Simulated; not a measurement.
**From PBE to G0W0: ZrSeS (1T monolayer (Janus))**

How far does one-shot GW move the PBE gap of ZrSeS (1T monolayer (Janus))?

Calculated with an electronic-structure code; PBE, then G0W0 on it, plane waves, PAW.

## Step 1: Starting point

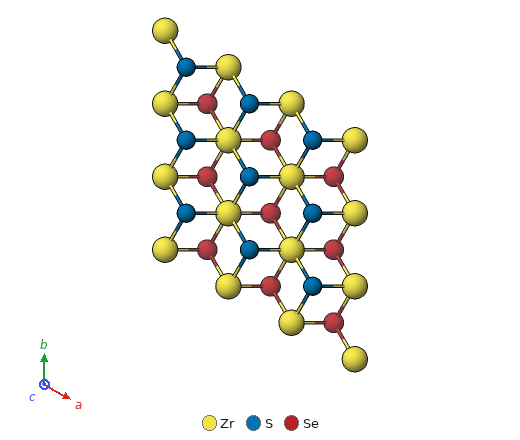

The cell as given, from above (zirconium yellow, sulfur blue, selenium red). 3×3×1 cells are drawn. Some periodic images of atoms are drawn too.

The cell holds 3 atoms: 1 Zr, 1 S and 1 Se. Its edges and angles: a = 3.748 Å, b = 3.748 Å, c = 29.200 Å, α = 90.0°, β = 90.0°, γ = 120.0°. Vacuum lies along c.

The structure was relaxed with PBE. The runs that relaxed it are not among those shown. The Coulomb interaction is cut off across the vacuum.

## Step 2: The PBE band structure

The cheap functional maps the bands first; the places of the edges decide which points the dearer methods must see.

This step: DFT, PBE, plane waves, PAW; PAW set soft_1.

input.yaml reads:

```yaml
crystal:
  lattice:
    - [3.7477856942, 0.0, 0.0]
    - [-1.8738928471, 3.2456776191, 0.0]
    - [0.0, 0.0, 29.2]
  atoms:
    - { symbol: Zr, position: [0.0, 0.0, 0.504270718] }
    - { symbol: S, position: [0.3333333333, 0.6666666667, 0.551681759] }
    - { symbol: Se, position: [0.6666666667, 0.3333333333, 0.448318241] }
  periodic: [true, true, false]
kpoints:
  mp_grid: { grid: [6, 6, 1] }
  band_path:
    path:
      - [0, 0, 0]
      - [0.5, 0, 0]
      - [0.3333333333333, 0.3333333333333, 0]
      - [0, 0, 0]
    npoints: 10
hamiltonian:
  xc: pbe
  pseudopotentials: { kind: paw, paw: { folder: soft_1 } }
scf:
  occupations: { method: fermi_dirac, width: 0.02 }
  n_extra_bands: 5
output:
  eigenvalues: true
  write_density: true
  write_potential: true
  elf: true
  volumetric_format: npy
```

On the command line:

```
> dft run input.yaml --threads 4 --pin off --max-ram 17510MiB --backend cpu --events-out ev --progress --plain --runs-dir out
```

Numbers of over 12 decimals in the logs are rounded to 6 here.

What it wrote:

```text
scf.n_extra_bands = 5 over 17 filled bands (N_el = 34.0): the run solves 22 bands
Engine: dft, aarch64-unknown-linux-gnu
Pseudopotentials: kind: paw
Pseudopotential: Zr, paw, valence charge 12, recommended cutoff 420 eV (normal), soft_1/Zr.paw
Pseudopotential: S, paw, valence charge 6, recommended cutoff 420 eV (normal), soft_1/S.paw
Pseudopotential: Se, paw, valence charge 16, recommended cutoff 420 eV (normal), soft_1/Se.paw
Functional definition: PBE
  parameter kappa = 0.804
  parameter beta = 0.066725
  exchange = pbe_x(kappa = kappa, mu = beta*pi^2/3)
  correlation = pbe_c(beta = beta)
Crystal: 3 atoms, lattice volume = 355.192 Å³
Basis set: ecut = 420 eV, 6973 PW (Γ)
Bands: 22, of which v1, the nominal top of the filled ones, is band 17 counted from 1 (16 counted from 0)
Symmetry: 6 space group operations
Space group: P3m1 (ITA 156), of the structure as read, at distance tolerance 7.1e-5 Å
k-points: 7 of 36 (time reversal used)
Non-local potential: Zr, projectors of the file, l = 0: 3, l = 1: 2, l = 2: 2, l = 3: 1
Non-local potential: S, projectors of the file, l = 0: 2, l = 1: 2, l = 2: 1
Non-local potential: Se, projectors of the file, l = 0: 2, l = 1: 2, l = 2: 3, l = 3: 1
PAW form: soft (Blöchl's): semilocal exchange-correlation on the pseudo side does not see the compensation charge
PAW one-centre angular grid: Zr, 590 points (default); XC on 64 Gauss nodes
PAW one-centre angular grid: S, 110 points (default); XC on 64 Gauss nodes
PAW one-centre angular grid: Se, 590 points (default); XC on 64 Gauss nodes
Initial density: superposition of atomic densities (neutral atoms: chi_scale 0, normalization atom)
Initial wavefunctions: pseudopotential atomic-orbital guess
Functional: x = pbe(κ = 0.804, μ = 0.219515), c = pbe(β = 0.066725)
SCF iter   1: F=—  HF=-10560.059880 eV  |F-HF|=—  |Δ(HF+E_count)|=         —  Δρ=2.04e-2  dr2=2.42e0  ethr=3.10e-3  ⟨swp⟩=14.9  Hψ=1254  notcnv=0
preconditioner: auto → none  [insulator: Δε(μ)=1.456 eV  Ē_g=8.638 eV  σ=0.020 eV  W_gap=1.00  n_scr=16 (ndim 8)  ℏωp=7.9 eV  f_vac=0.759  D(μ)=0.00/eV (n_scr^D=0)  ε∞_Penn≈1.8]
SCF iter   2: F=—  HF=-10559.558216 eV  |F-HF|=—  |Δ(HF+E_count)|=   5.02e-1  Δρ=1.19e-2  dr2=1.05e0  ethr=3.10e-3  ⟨swp⟩=4.3  Hψ=399  notcnv=0  defer=7
SCF iter   3: F=—  HF=-10559.439757 eV  |F-HF|=—  |Δ(HF+E_count)|=   1.18e-1  Δρ=6.58e-3  dr2=3.70e-1  ethr=3.08e-3  ⟨swp⟩=3.9  Hψ=309  notcnv=0  defer=7
SCF iter   4: F=—  HF=-10559.383731 eV  |F-HF|=—  |Δ(HF+E_count)|=   5.60e-2  Δρ=3.26e-3  dr2=3.96e-2  ethr=1.09e-3  ⟨swp⟩=2.7  Hψ=272  notcnv=0  defer=7
SCF iter   5: F=—  HF=-10559.395223 eV  |F-HF|=—  |Δ(HF+E_count)|=   1.15e-2  Δρ=1.96e-3  dr2=1.50e-1  ethr=1.16e-4  ⟨swp⟩=4.6  Hψ=321  notcnv=0  defer=7  recentre
SCF iter   6: F=—  HF=-10559.380217 eV  |F-HF|=—  |Δ(HF+E_count)|=   1.50e-2  Δρ=4.26e-4  dr2=1.71e-3  ethr=1.16e-4  ⟨swp⟩=4.4  Hψ=296  notcnv=0  defer=5
SCF iter   7: F=—  HF=-10559.380084 eV  |F-HF|=—  |Δ(HF+E_count)|=   1.33e-4  Δρ=1.73e-4  dr2=5.81e-5  ethr=5.02e-6  ⟨swp⟩=2.9  Hψ=306  notcnv=0  defer=5
SCF iter   8: F=—  HF=-10559.380081 eV  |F-HF|=—  |Δ(HF+E_count)|=   3.08e-6  Δρ=4.07e-5  dr2=8.98e-6  ethr=1.71e-7  ⟨swp⟩=3.1  Hψ=329  notcnv=0  defer=5
SCF iter   9: F=—  HF=-10559.380080 eV  |F-HF|=—  |Δ(HF+E_count)|=   7.37e-7  Δρ=1.72e-5  dr2=7.29e-7  ethr=2.64e-8  ⟨swp⟩=2.7  Hψ=297  notcnv=0  defer=5
SCF iter  10: F=—  HF=-10559.380080 eV  |F-HF|=—  |Δ(HF+E_count)|=   1.62e-7  Δρ=4.92e-6  dr2=1.23e-7  ethr=2.15e-9  ⟨swp⟩=2.9  Hψ=258  notcnv=0  defer=5
SCF iter  11: F=-10559.380080 eV  HF=-10559.380080 eV  |F-HF|=2.85e-9  |Δ(HF+E_count)|=   1.70e-8  Δρ=9.75e-7  dr2=4.17e-9  ethr=2.94e-10  ⟨swp⟩=12.1  Hψ=558  notcnv=0
SCF 1 converged in 11 iterations: F = -10559.380080 eV  dr2 = 4.17e-9
  greatest PAW one-centre occupation: 1.000 electrons in one spin orbital (limit 2), on the Se atom at site 2 (counted from 0), in its partial waves of l = 2
NSCF: frozen V_eff on 31 k-points
WARN: The output density's exchange-correlation potential varies sharply where the density is thin. Do not read a vacuum level from v_tot or v_xc, or from such a field of the output density. On a cell that repeats whose density bears no net charge and no dipole along the vacuum's axis use v_es (v_loc + v_h of the components); under efield.dipole_correction with no amplitude use v_es + v_field, which holds any externa [...]
SCF converged after 11 iterations
Free energy (F): -10559.380080 eV
Harris-Foulkes:  -10559.380080 eV  (|F-HF|=2.85e-9)
Internal energy: -10559.380080 eV  (E = F + TS)
E sigma→0 (E₀):  -10559.380080 eV
Fermi energy:    -5.507217 eV
--- Per-component energies (eV) ---
  E_band       = -1004.111914
  E_kinetic    = 531.020760
  E_local      = -53956.686375  (includes V_loc(G=0)·N_el)
  E_nonlocal   = -247.393803
  E_hartree    = 26658.243344
  E_xc         = -329.138315
  E_vxc        = -356.273068  (∫ρ·V_xc dr)
  E_paw        = -5701.804243  (= ΣΔE_a)
  E_vpaw       = -291.262016  (= ΣTr[D̂ρ^β])
  E_aug_tail   = -0.000397  (compensation charges beyond the density's cutoff)
  E_ewald      = 22486.378948
  E_smearing   = -0.000000  (= −TS)
  E_closure    = 0.000000  (closes the sum)
  Σ components = -10559.380080   (vs F -10559.380080, Δ=0.00e0)
--- Band table (eV; the first three rows and the last of 7) ---
  k-point 0: bands = [... 13 lower, -8.7207, -6.9662, -5.8785, -5.8785, -4.6225, -4.6225, -3.8056, -1.1455, ... 1 higher]
  k-point 1: bands = [... 13 lower, -8.6011, -7.3964, -6.5519, -6.4863, -4.6144, -3.8893, -3.4082, -1.9624, ... 1 higher]
  k-point 2: bands = [... 13 lower, -8.5029, -8.4834, -6.9307, -6.8858, -4.9730, -3.2602, -2.9948, -1.3138, ... 1 higher]
  k-point 6: bands = [... 13 lower, -9.1498, -8.0212, -7.8175, -7.7504, -3.9255, -3.3941, -3.1123, -1.3284, ... 1 higher]
```

It took 5.2 s on 4 threads of Arm Neoverse V1, shared host; peak memory 0.58 GiB.

In the SCF lines HF is the Harris–Foulkes energy and dr2 the Hartree energy of the density residual, in eV; the loop may stop once dr2 is under the threshold and the program's other checks hold. Hψ counts applications of the Hamiltonian.

Numbers from this step:

```
filled bands                    : 17
gap                             : 0.7507 eV
valence top at                  : Γ
conduction bottom at            : M
least direct gap                : 1.256 eV
cell height                     : 29.20 Å
thickness between outer atoms   : 3.018 Å
ionisation potential (top face) : 5.852 eV
electron affinity (top face)    : 5.101 eV
```

The gap is indirect, with the least direct gap 0.51 eV higher.

The electronic bands at the labelled points (eV, zero at the top of the highest nominally filled band):

| point | band 14 | band 15 | band 16 | band 17 | band 18 | band 19 | band 20 | band 21 |
| --- | --- | --- | --- | --- | --- | --- | --- | --- |
| Γ | -2.84 | -1.09 | 0.00 | 0.00 | 1.26 | 1.26 | 2.07 | 4.73 |
| M | -2.67 | -2.49 | -1.42 | -1.01 | 0.75 | 2.80 | 3.08 | 5.00 |
| K | -3.27 | -2.14 | -1.94 | -1.87 | 1.95 | 2.48 | 2.77 | 4.55 |
| Γ | -2.84 | -1.09 | 0.00 | 0.00 | 1.26 | 1.26 | 2.07 | 4.73 |

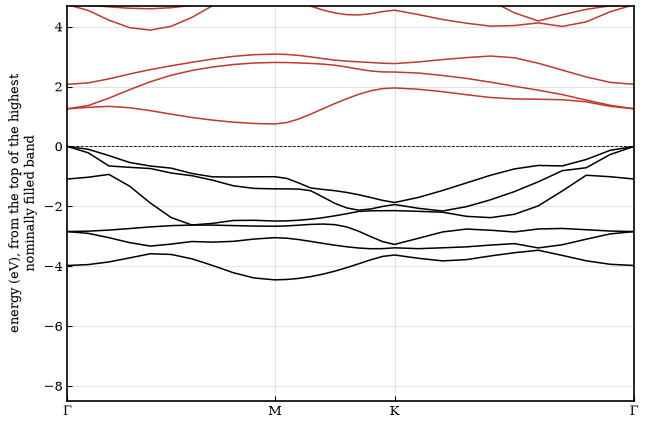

Electronic bands along the path; lines of filled and empty bands in two colours.

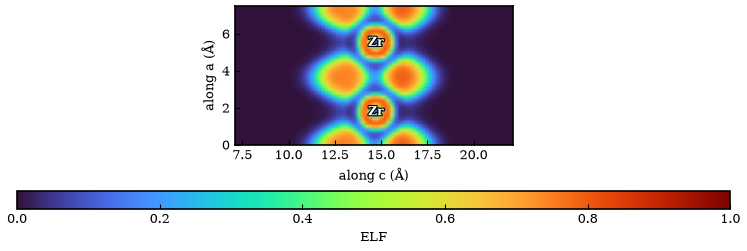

ELF in the ca plane at fractional y = 0.000, with atoms of Zr within 0.2 Å of it. It is the smooth field of the valence electrons, not physical close to the nuclei. The map starts off the cell's origin, so that atoms lie inside it. The far vacuum is left out of the map.

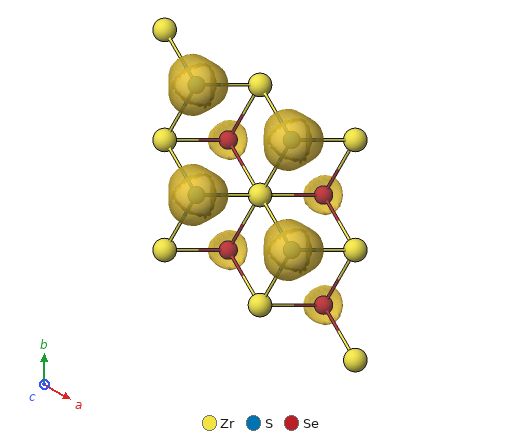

Surface of ELF = 0.83. 2×2×1 cells are drawn.

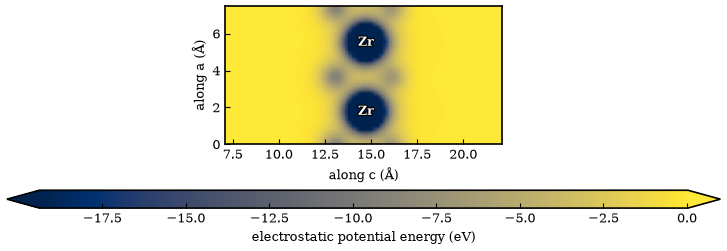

Electrostatic potential energy in the ca plane at fractional y = 0.000, with atoms of Zr within 0.2 Å of it. With pseudopotentials it is smooth inside the atoms' cores, unlike the true potential. The map starts off the cell's origin, so that atoms lie inside it. The far vacuum is left out of the map.

## Step 3: One-shot GW

G0W0 replaces the xc potential by the self-energy, built once from these orbitals. Only a window of levels is corrected, while the sums run over the empty bands that the input names. This step takes PAW set soft_1 files.

This step: G0W0 on PBE, plane waves, PAW; PAW set soft_1.

input.yaml, the sections that differ from step 2:

```yaml
kpoints:
  mp_grid: { grid: [6, 6, 1] }
scf:
  occupations: { method: fixed }
  convergence: { dr2_threshold: 1.0e-10 }
gw:
  n_empty_bands: 688
  ecut_chi: 90.0
  qp_bands: [v2, c2]
  qp_kpoints: band_edges
  screening: { model: contour_deformation }
# crystal, hamiltonian: as in step 2
# output: removed
```

What it wrote:

```text
[...]
Crystal: 3 atoms, lattice volume = 355.192 Å³
Basis set: ecut = 420 eV, 6973 PW (Γ)
Bands: 21, of which v1, the nominal top of the filled ones, is band 17 counted from 1 (16 counted from 0)
Symmetry: 6 space group operations
[...]
k-points: 7 of 36 (time reversal used)
[...]
SCF iter   1: F=—  HF=-10560.060001 eV  |F-HF|=—  |Δ(HF+E_count)|=         —  Δρ=2.04e-2  dr2=2.41e0  ethr=3.10e-3  ⟨swp⟩=7.0  Hψ=823  notcnv=0  defer=13
[...]
SCF iter  13: F=-10559.380080 eV  HF=-10559.380080 eV  |F-HF|=6.55e-11  |Δ(HF+E_count)|=  2.18e-10  Δρ=1.18e-7  dr2=7.66e-11  ethr=1.00e-12  ⟨swp⟩=10.6  Hψ=877  notcnv=0
SCF 1 converged in 13 iterations: F = -10559.380080 eV  dr2 = 7.66e-11
[...]
NSCF: frozen V_eff on 7 k-points
G₀W₀ screening: q 1/7
[... further progress lines ...]
SCF converged after 13 iterations
Free energy (F): -10559.380080 eV
[...]
Internal energy: -10559.380080 eV  (E = F + TS)
E sigma→0 (E₀):  -10559.380080 eV
Fermi energy:    -5.878483 eV
[...]
--- Band table (eV; the first three rows and the last of 7) ---
  k-point 0: bands = [... 13 lower, -8.7207, -6.9662, -5.8785, -5.8785, -4.6225, -4.6225, -3.8056, -1.1455]
  k-point 1: bands = [... 13 lower, -8.6011, -7.3964, -6.5519, -6.4863, -4.6144, -3.8893, -3.4081, -1.9623]
  k-point 2: bands = [... 13 lower, -8.5029, -8.4834, -6.9307, -6.8858, -4.9729, -3.2601, -2.9948, -1.3138]
  k-point 6: bands = [... 13 lower, -9.1498, -8.0212, -7.8175, -7.7504, -3.9255, -3.3941, -3.1123, -1.3284]
--- G₀W₀: contour deformation, 7 samples at zero and on the imaginary axis and 2 off it, 36 q-points, 688 empty bands' worth ---
  eigenvalues of the whole cell's RPA ε∞ on this k-mesh (on a slab, of 1 + 4πα/V) = 1.1625, 4.3896, 4.3896; static W/v taken at q = 0 is 0.446325
  bands read: the sum over 705 bands ends inside a degenerate multiplet in 1 slot, whose members it reads at an even weight; the widest, k=0: bands 705 to 706 (counted from 1) at 1/2 each
  gw.qp_kpoints: band_edges: 5 of 7 stored k-points solved, in 1 pass; an edge of the gap read off the rows below is read off those points alone
    valence top: of the k-points left out ik 4 came nearest to being solved in a further pass, in band 17 (counted from 1, as in the quasiparticle table): it holds the edge there only if its correction is more favourable than any solved in that band by at least 0.721 eV; those differ by 0.137 eV
    conduction bottom: of the k-points left out ik 5 came nearest to being solved in a further pass, in band 18 (counted from 1, as in the quasiparticle table): it holds the edge there only if its correction is more favourable than any solved in that band by at least 0.723 eV; those differ by 0.109 eV
    ik  band        ε_KS         Σx   Σc(E_QP)       V_xc       Z   E_QP_lin       E_QP  E_QP is
     0    16     -5.8785   -17.5682     1.4034   -15.6976  0.6963    -6.3586    -6.3456  root
     0    17     -5.8785   -17.5682     1.4034   -15.6976  0.6963    -6.3586    -6.3456  root
     0    18     -4.6225   -10.4340    -4.8406   -15.8887  0.6871    -3.9811    -4.0084  root
     0    19     -4.6225   -10.4340    -4.8406   -15.8887  0.6871    -3.9811    -4.0084  root
     1    16     -6.5519   -17.0394     1.9179   -14.5795  0.6827    -7.1144    -7.0938  root
     1    17     -6.4863   -16.9685     1.2487   -15.2828  0.6889    -6.9353    -6.9233  root
     1    18     -4.6144   -10.2472    -4.5891   -15.3961  0.6882    -4.0328    -4.0546  root
     1    19     -3.8893   -10.9638    -4.8999   -16.4309  0.6683    -3.2986    -3.3220  root
     2    16     -6.9307   -17.2845     2.0691   -14.6828  0.6737    -7.4851    -7.4633  root
     2    17     -6.8858   -17.2836     1.7128   -15.0694  0.6821    -7.4050    -7.3872  root
     2    18     -4.9729    -9.9246    -4.2878   -14.7290  0.6932    -4.4394    -4.4564  root
     2    19     -3.2601   -10.8339    -5.6635   -17.1257  0.6528    -2.6028    -2.6318  root
     3    16     -7.2950   -17.1977     2.2510   -14.3821  0.6656    -7.8856    -7.8595  root
     3    17     -6.8892   -17.5442     1.9374   -15.0681  0.6825    -7.4488    -7.4279  root
     3    18     -5.1278   -10.0641    -4.1327   -14.7024  0.6941    -4.6063    -4.6223  root
     3    19     -3.0739   -10.9967    -6.0505   -17.7312  0.6513    -2.3498    -2.3899  root
     6    16     -7.8175   -17.4679     2.2778   -14.7131  0.6451    -8.3160    -8.2946  root
     6    17     -7.7504   -17.3695     2.5709   -14.2248  0.6576    -8.3509    -8.3242  root
     6    18     -3.9255    -9.9378    -5.3979   -15.9409  0.6745    -3.2908    -3.3202  root
     6    19     -3.3941   -10.7285    -5.2705   -16.5864  0.6576    -2.7805    -2.8066  root
```

Wall time 11 min (4 threads); peak memory 8.4 GiB.

This step gave:

```yaml
bands_summed: 705
plane_waves_in_the_screening_matrix: 651
q_points_in_the_mesh: 36
g0w0_gap_on_the_mesh: 1.723 eV
k_of_the_valence_top: 0, 0, 0
k_of_the_conduction_bottom: 0, -0.5, 0
starting_gap_on_the_mesh: 0.7507 eV
z_at_the_valence_top: 0.6963
z_at_the_conduction_bottom: 0.6941
least_direct_g0w0_gap_on_the_computed_points: 2.337 eV
```

The gap on the mesh goes from 0.75 eV to 1.72 eV, a correction of +0.97 eV. Between the two edge states, bare exchange in place of the xc potential would open the gap by 6.51 eV, and correlation takes back 5.54 eV.

(Part 1 of 2 ends here.)

[Paths, hosts, dates, memory and timing lines, banners, echoed tables and standing remarks are left out of the program output.]

[Logs are printed without paths, hosts, clocks, repeated set-up lines and the standing remarks that a program may print on its own settings, such as how far it seeks lower states.]

[Runs of the session that timed out or met a known fault of the program may be left out.]

[Cells called generated may have been cut or substituted from an entry of the Crystallography Open Database or the Materials Project.]

[Hosts, paths, dates, database ids (printed as entryN), source tags and the programs' standing remarks are cut or masked in the printed files.]
